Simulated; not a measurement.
## Geometry relaxation of F₂

- system: F₂
- method: RHF/def2-TZVPD

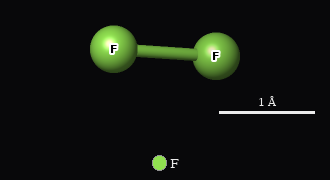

*The input geometry (ball-and-stick view, seen at a tilt).*

### Results in brief

```csv
quantity,value
outcome,converged
total energy,−5408.8345 eV
mean-field energy,−5408.8345 eV
largest force (length of the vector) at the end,under 0.001 eV/Å
hardware,"1 thread of Intel Xeon (Granite Rapids), 64 GiB of memory available, shared host"
wall time,1.8 s
peak memory,0.12 GiB
```

### Input
```yaml
crystal:
  periodic: [false, false, false]
  atoms:
    - { symbol: F, position_ang: [0.0, 0.0, 0.0] }
    - { symbol: F, position_ang: [1.2, 0.0, 0.0] }
basis:
  gaussian: { orbitals: def2-TZVPD }
hamiltonian:
  xc: hf
output:
  forces: true
relax:
  f_tol: 0.003
  max_steps: 120
```

Launch command:
```bash
dft run input.yaml --threads 1 --pin off --max-ram 2560MiB --backend cpu --events-out ev --progress --plain --runs-dir out
```

### Log
```
The last accepted step is kept in [file] (removed where the run ends without a failure and the disk answers)
Engine: dft, x86_64-unknown-linux-gnu
Functional definition: HF
  exchange = exact_x
  correlation = 0
460 factors; their error is unknown
mean field evaluation 1: about -5407.3968 eV, gradient 2.4e1 eV
mean field evaluation 2: about -5408.0837 eV, gradient 7.7e0 eV
mean field evaluation 4: about -5408.1447 eV, gradient 4.2e-1 eV
mean field evaluation 8: about -5408.2342 eV, gradient 9.2e-6 eV
mean field -5408.23421948 eV, -198.7489417332 hartree, gradient 1.7e-5 eV, S^2 0.000000; 0 other end points of the search recorded, 0 dependent functions left out
the calculation of the forces begins
reference -5408.23421948 eV, -198.7489417332 hartree; 9, 9 occupied and 71, 71 virtual orbitals, 460 factors
relax step   1: F+E_penalty+E_count = -5408.23421948 eV  Δ(F+E_penalty+E_count) = +0.000e0 eV  max|allowed force component| = 1.071e1 eV/Å  Δτ_max = 0.0000 Å  (30 SCF iters, accepted)
these checks for a lower state are left out or cut short: starts, cluster_reference, orbital_swaps, neighbouring_geometries, increment
460 factors; their error is unknown
mean field evaluation 16: about -5408.7378 eV, gradient 1.1e-4 eV
mean field -5408.81606629 eV, -198.7703242090 hartree, gradient 1.5e-5 eV, S^2 0.000000; 0 other end points of the search recorded, 0 dependent functions left out
the calculation of the forces begins
reference -5408.81606629 eV, -198.7703242090 hartree; 9, 9 occupied and 71, 71 virtual orbitals, 460 factors
relax step   2: F+E_penalty+E_count = -5408.81606629 eV  Δ(F+E_penalty+E_count) = -5.818e-1 eV  max|allowed force component| = 1.513e0 eV/Å  Δτ_max = 0.0514 Å  (34 SCF iters, accepted)
these checks for a lower state are left out or cut short: starts, cluster_reference, orbital_swaps, neighbouring_geometries, increment
460 factors; their error is unknown
mean field -5408.83360124 eV, -198.7709686066 hartree, gradient 1.4e-5 eV, S^2 0.000000; 0 other end points of the search recorded, 0 dependent functions left out
the calculation of the forces begins
reference -5408.83360124 eV, -198.7709686066 hartree; 9, 9 occupied and 71, 71 virtual orbitals, 460 factors
relax step   3: F+E_penalty+E_count = -5408.83360124 eV  Δ(F+E_penalty+E_count) = -1.753e-2 eV  max|allowed force component| = 3.168e-1 eV/Å  Δτ_max = 0.0097 Å  (29 SCF iters, accepted)
these checks for a lower state are left out or cut short: starts, cluster_reference, orbital_swaps, neighbouring_geometries, increment
460 factors; their error is unknown
mean field evaluation 32: about -5408.8345 eV, gradient 1.2e-4 eV
mean field -5408.83447129 eV, -198.7710005801 hartree, gradient 1.4e-5 eV, S^2 0.000000; 0 other end points of the search recorded, 0 dependent functions left out
the calculation of the forces begins
reference -5408.83447129 eV, -198.7710005801 hartree; 9, 9 occupied and 71, 71 virtual orbitals, 460 factors
relax step   4: F+E_penalty+E_count = -5408.83447129 eV  Δ(F+E_penalty+E_count) = -8.700e-4 eV  max|allowed force component| = 1.989e-2 eV/Å  Δτ_max = 0.0030 Å  (30 SCF iters, accepted)
these checks for a lower state are left out or cut short: starts, cluster_reference, orbital_swaps, neighbouring_geometries, increment
460 factors; their error is unknown
mean field -5408.83447481 eV, -198.7710007097 hartree, gradient 1.4e-5 eV, S^2 0.000000; 0 other end points of the search recorded, 0 dependent functions left out
the calculation of the forces begins
reference -5408.83447481 eV, -198.7710007097 hartree; 9, 9 occupied and 71, 71 virtual orbitals, 460 factors
relax step   5: F+E_penalty+E_count = -5408.83447481 eV  Δ(F+E_penalty+E_count) = -3.527e-6 eV  max|allowed force component| = 1.579e-4 eV/Å  Δτ_max = 0.0002 Å  (29 SCF iters, accepted)
```

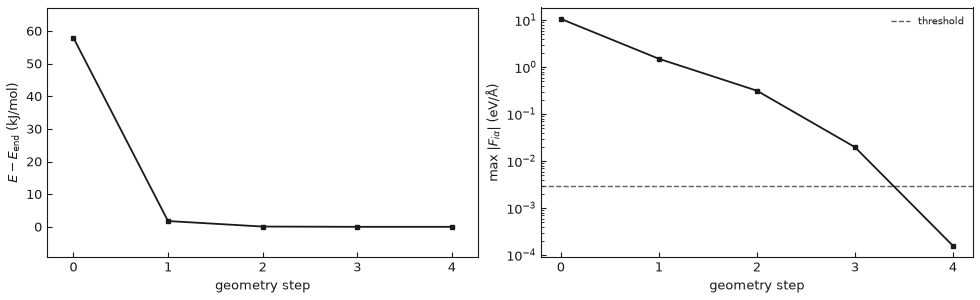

*Progress of the relaxation, step by step (the first geometry is step 0 here and step 1 in the log).*

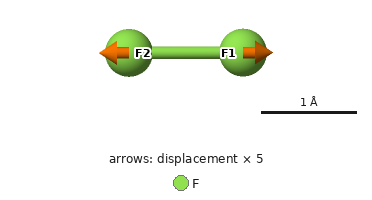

*The starting structure with the displacements as orange arrows, magnified 5 times (ball-and-stick view, seen at a tilt). The two geometries are laid on each other by the best rigid fit.*

The largest moves after the best rigid fit, 0.064 Å, are those of F1 and F2. Among the contacts that change: F1–F2 1.200 → 1.328 Å. The energy falls by 57.9 kJ/mol in 4 geometry steps. The largest force component goes from 11 to 0.00016 eV/Å. (Atoms are counted from 1 in the order of the input.)

```
460 factors; their error is unknown
mean field -5408.83447481 eV, -198.7710007097 hartree, gradient 1.4e-5 eV, S^2 0.000000; 1 other end points of the search recorded, 0 dependent functions left out
the calculation of the forces begins
reference -5408.83447481 eV, -198.7710007097 hartree; 9, 9 occupied and 71, 71 virtual orbitals, 460 factors
Total energy: -5408.83447481 eV, -198.7710007097 hartree
Atom 0 at    -0.063926    -0.000000     0.000000 Å, force     0.000158    -0.000000     0.000000 eV/Å
Atom 1 at     1.263926     0.000000    -0.000000 Å, force    -0.000158     0.000000    -0.000000 eV/Å
Dipole moment:    -0.000000     0.000000     0.000000 e Å
```

### Trajectory as extended XYZ (Å, eV, eV/Å), 5 frames, from step=1 to step=5
```
2
Properties=species:S:1:pos:R:3:forces:R:3 step=1 energy=-5408.23422
F     0.0000    0.0000    0.0000  -10.7052   0.0000   0.0000
F     1.2000    0.0000    0.0000   10.7052   0.0000   0.0000
2
Properties=species:S:1:pos:R:3:forces:R:3 step=2 energy=-5408.81607
F    -0.0514    0.0000    0.0000   -1.5125   0.0000   0.0000
F     1.2514    0.0000    0.0000    1.5125   0.0000   0.0000
2
Properties=species:S:1:pos:R:3:forces:R:3 step=3 energy=-5408.83360
F    -0.0612    0.0000    0.0000   -0.3168   0.0000   0.0000
F     1.2612    0.0000    0.0000    0.3168   0.0000   0.0000
2
Properties=species:S:1:pos:R:3:forces:R:3 step=4 energy=-5408.83447
F    -0.0641    0.0000    0.0000    0.0199   0.0000   0.0000
F     1.2641    0.0000    0.0000   -0.0199   0.0000   0.0000
2
Properties=species:S:1:pos:R:3:forces:R:3 step=5 energy=-5408.83447
F    -0.0639    0.0000    0.0000    0.0002   0.0000   0.0000
F     1.2639    0.0000    0.0000   -0.0002   0.0000   0.0000
```
